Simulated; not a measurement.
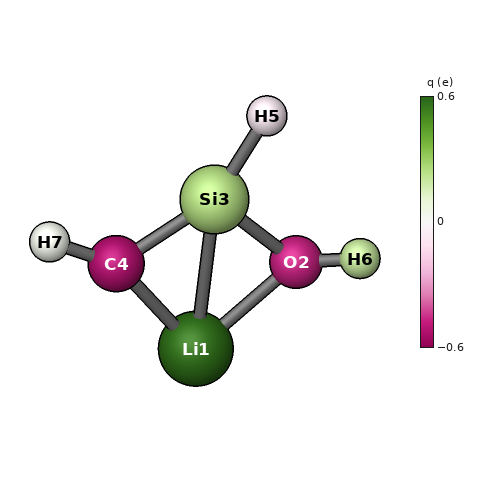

Atoms are coloured by their Mulliken charges. The geometry was computed by an optimisation with PBE-D4/def2-SVP. No frequency run is at hand to confirm it as a minimum. Properties computed with RKS PBE-D4/def2-SVP.

Q: Which atom carries the highest charge (most positive or least negative)?

A: Li1 (0.56 e).

Q: And the lowest?

A: C4 (−0.51 e).

List the Mulliken charges.

```json
{"atom": "Li1", "value (e)": "0.56"}
{"atom": "O2", "value (e)": "−0.46"}
{"atom": "Si3", "value (e)": "0.24"}
{"atom": "C4", "value (e)": "−0.51"}
{"atom": "H5", "value (e)": "−0.06"}
{"atom": "H6", "value (e)": "0.20"}
{"atom": "H7", "value (e)": "0.03"}
```

Mulliken values depend strongly on the basis set and can even reverse the polarity of a bond.

Cost: the run behind this (7 atoms in its input) took 31 s of wall time on 2 threads of Arm Neoverse V1. The host was shared with other jobs. The program was a development build.
